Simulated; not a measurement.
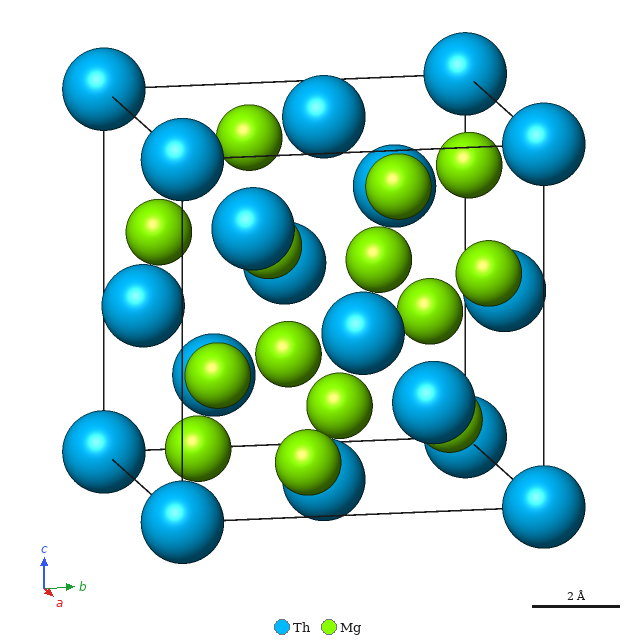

The figure gives a spheres-only picture of the atoms, viewed slightly off an axis. The parallelepiped is the conventional unit cell.

The lattice constants are a = 8.582 Å, b = 8.582 Å, c = 8.582 Å, α = 90.00°, β = 90.00°, γ = 90.00°.

The composition is ThMg₂.

Lattice type?

Answer. Face-centred cubic.

Determine the space group.

Answer. Fd-3m (No. 227), with Th on 8a and Mg on 16d.

Which textbook structure type do you recognise?

Answer. Cubic Laves phase (C15, MgCu₂ type).

It derives from a structure type known for this compound. The cell was then set to another volume. A calculation with the program used it as input.

A run of the PBEsol single point behind this (6 atoms in its input) took 1.8 s (wall time) on 4 threads of Arm Neoverse V1, with a peak memory of 0.53 GiB. The host was shared, and the program was a development build.
